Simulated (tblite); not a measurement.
**CH3AlBCl2FS (SMILES [BH2][Al]([SH])[C](F)(Cl)Cl): a chain of runs**

Wanted: the response to a field (IPEA1-xTB), then the polarisability, then the polarisability of CH3AlBCl2FS. The setting varied is the displacement. Input form: a Python script.

The results are computed with tblite 0.8.0.

5 further runs of the same task are left out: 1 that didn't finish, 4 set aside as unsound or not needed.

## 1. The system as given

CH3AlBCl2FS: 10 atoms, total charge 0, spin state singlet. SMILES: `[BH2][Al]([SH])[C](F)(Cl)Cl`. The shape comes from a force field and isn't a relaxed structure. This is one conformer, not always the lowest.

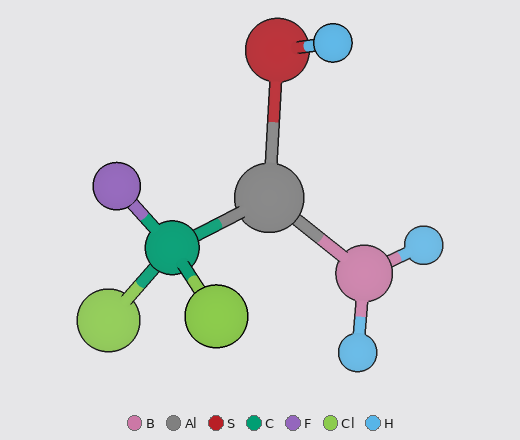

The structure, seen from a chosen angle (boron pink, aluminium grey, sulfur red, carbon teal, fluorine purple, chlorine green, hydrogen blue).

## 2. The response to a field at IPEA1-xTB (run 1)

Input file input.xyz:

```xyz
10
start geometry
B     -0.647700    -1.064500     1.662500
Al     0.335100    -0.343800    -0.001300
S      2.444000    -1.002700    -0.365000
C     -0.465200     0.916800    -1.282500
F      0.344900     1.216100    -2.311300
Cl    -1.017500     2.405000    -0.424500
Cl    -1.954500     0.129600    -1.963900
H     -1.770700    -0.651500     1.825000
H     -0.171300    -1.739500     2.454500
H      2.986000     0.083200     0.409600
```

Input file calc.py:

```python
"""IPEA1-xTB finite-field polarizability"""
import json
import numpy as np
from tblite.interface import Calculator
from tblite.library import ffi
from tblite.interface import symbols_to_numbers

symbols = list(map(str, np.loadtxt("input.xyz", skiprows=2, usecols=0, dtype=str, ndmin=1)))
numbers = np.array(symbols_to_numbers(symbols))
positions = np.loadtxt("input.xyz", skiprows=2, usecols=(1, 2, 3), ndmin=2) / 0.52917721

def dipole(field):
    xtb = Calculator("IPEA1-xTB", numbers, positions, charge=0, uhf=0)
    xtb.set("verbosity", 0)
    xtb.set("accuracy", 0.1)
    xtb.add("electric-field", ffi.new("double[3]", list(field)))
    return xtb.singlepoint()

F = 0.0001  # field step, atomic units
result = dipole([0.0, 0.0, 0.0])
alpha = np.array([(dipole(F * v).get('dipole') - dipole(-F * v).get('dipole')) / (2 * F) for v in np.eye(3)])
print(f"E = {result.get('energy'):.8f} Eh")
print("polarizability tensor (bohr^3)")
for row in alpha:
    print("".join(f"{v:12.4f}" for v in row))
w = np.linalg.eigvalsh((alpha + alpha.T) / 2)
print("principal values", np.round(w, 3), " isotropic %.3f" % w.mean())
out = {k: np.asarray(result.get(k)).tolist() for k in ("energy", "gradient", "charges", "dipole", "orbital-energies", "orbital-occupations")}
out.update(symbols=symbols, positions=(positions * 0.529177210903).tolist(), alpha=alpha.tolist())
json.dump(out, open("results.json", "w"))
```

The run is started by

```console
$ python calc.py
```

The log of the run:

```text
E = -24.89206532 Eh
polarizability tensor (bohr^3)
    134.2938     -0.1577      2.3341
     -0.1579    124.5623      2.4158
      2.3344      2.4156    122.9201
principal values [120.888 126.124 134.764]  isotropic 127.259
```

It took 0.41 s on 1 thread of Intel Xeon at 2.70GHz, shared host.

## 3. The polarisability at IPEA1-xTB (run 2)

input.xyz is that of step 2.

Input file calc.py:

```python
# IPEA1-xTB finite-field polarizability
import json
import numpy as np
from tblite.interface import Calculator
from tblite.library import ffi
from tblite.interface import symbols_to_numbers

symbols = list(map(str, np.loadtxt("input.xyz", skiprows=2, usecols=0, dtype=str, ndmin=1)))
numbers = np.array(symbols_to_numbers(symbols))
positions = np.loadtxt("input.xyz", skiprows=2, usecols=(1, 2, 3), ndmin=2) / 0.5291772

def dipole(field):
    calc = Calculator("IPEA1-xTB", numbers, positions, charge=0, uhf=0)
    calc.set("verbosity", 0)
    calc.set("accuracy", 0.1)
    calc.add("electric-field", ffi.new("double[3]", list(field)))
    return calc.singlepoint()

F = 0.0005  # field step, atomic units
wfn = dipole([0.0, 0.0, 0.0])
alpha = np.array([(dipole(F * v).get('dipole') - dipole(-F * v).get('dipole')) / (2 * F) for v in np.eye(3)])
print(f"E = {wfn.get('energy'):.8f} Eh")
print("polarizability tensor (bohr^3)")
for row in alpha:
    print("".join(f"{v:12.4f}" for v in row))
w = np.linalg.eigvalsh((alpha + alpha.T) / 2)
print("principal values", np.round(w, 3), " isotropic %.3f" % w.mean())
out = {k: np.asarray(wfn.get(k)).tolist() for k in ("energy", "gradient", "charges", "dipole", "orbital-energies", "orbital-occupations")}
out.update(symbols=symbols, positions=(positions * 0.529177210903).tolist(), alpha=alpha.tolist())
json.dump(out, open("results.json", "w"))
```

The run is started by

```console
$ python calc.py
```

The log of the run:

```text
E = -24.89206531 Eh
polarizability tensor (bohr^3)
    134.2954     -0.1578      2.3340
     -0.1582    124.5637      2.4149
      2.3353      2.4142    122.9233
principal values [120.892 126.125 134.766]  isotropic 127.261
```

Wall time 0.45 s (1 thread of Intel Xeon at 2.70GHz, shared host).

## 4. The polarisability at IPEA1-xTB (run 3)

Input file molecule.xyz:

```xyz
10
start geometry
B     -0.647700    -1.064500     1.662500
Al     0.335100    -0.343800    -0.001300
S      2.444000    -1.002700    -0.365000
C     -0.465200     0.916800    -1.282500
F      0.344900     1.216100    -2.311300
Cl    -1.017500     2.405000    -0.424500
Cl    -1.954500     0.129600    -1.963900
H     -1.770700    -0.651500     1.825000
H     -0.171300    -1.739500     2.454500
H      2.986000     0.083200     0.409600
```

Input file calc.py:

```python
import json
import numpy as np
from tblite.interface import Calculator
from tblite.library import ffi
from tblite.interface import symbols_to_numbers

symbols = list(map(str, np.loadtxt("molecule.xyz", skiprows=2, usecols=0, dtype=str, ndmin=1)))
numbers = np.array(symbols_to_numbers(symbols))
positions = np.loadtxt("molecule.xyz", skiprows=2, usecols=(1, 2, 3), ndmin=2) / 0.52917721

def dipole(field):
    tb = Calculator("IPEA1-xTB", numbers, positions, charge=0, uhf=0)
    tb.set("verbosity", 0)
    tb.set("accuracy", 0.1)
    tb.add("electric-field", ffi.new("double[3]", list(field)))
    return tb.singlepoint()

F = 0.002  # field step, atomic units
result = dipole([0.0, 0.0, 0.0])
alpha = np.array([(dipole(F * v).get('dipole') - dipole(-F * v).get('dipole')) / (2 * F) for v in np.eye(3)])
print(f"E = {result.get('energy'):.8f} Eh")
print("polarizability tensor (bohr^3)")
for row in alpha:
    print("".join(f"{v:12.4f}" for v in row))
w = np.linalg.eigvalsh((alpha + alpha.T) / 2)
print("principal values", np.round(w, 3), " isotropic %.3f" % w.mean())
out = {k: np.asarray(result.get(k)).tolist() for k in ("energy", "gradient", "charges", "dipole", "orbital-energies", "orbital-occupations")}
out.update(symbols=symbols, positions=(positions * 0.529177210903).tolist(), alpha=alpha.tolist())
json.dump(out, open("results.json", "w"))
```

The run is started by

```console
$ python calc.py
```

The log of the run:

```text
E = -24.89206532 Eh
polarizability tensor (bohr^3)
    134.3209     -0.1599      2.3328
     -0.1653    124.5842      2.4038
      2.3503      2.3924    122.9720
principal values [120.944 126.139 134.795]  isotropic 127.292
```

It took 0.47 s on 1 thread of Intel Xeon at 2.70GHz, shared host.

## 5. Results

| quantity | value |
| --- | --- |
| run 1, IPEA1-xTB: total energy | -24.89207 Eh |
| run 1, IPEA1-xTB: dipole moment | 3.32 D |
| run 1, IPEA1-xTB: HOMO energy | -11.47 eV |
| run 1, IPEA1-xTB: LUMO energy | -9.77 eV |
| run 1, IPEA1-xTB: HOMO–LUMO gap | 1.71 eV |
| run 1, IPEA1-xTB: largest force on an atom | 2.579 eV/Å |
| run 1, IPEA1-xTB: mean static polarisability | 127.3 bohr³ |

What this shows: Mulliken charges (run 1, IPEA1-xTB) run from -0.24 on S3 to +0.26 on Al2. The largest force (run 3, IPEA1-xTB) is 2.58 eV/Å: the shape isn't a stationary point for this species at this level. The largest force (run 2, IPEA1-xTB) is 2.58 eV/Å: the shape isn't a stationary point for this species at this level. The largest force (run 1, IPEA1-xTB) is 2.58 eV/Å: the shape isn't a stationary point for this species at this level. Mulliken charges (run 3, IPEA1-xTB) run from -0.24 on S3 to +0.26 on Al2.
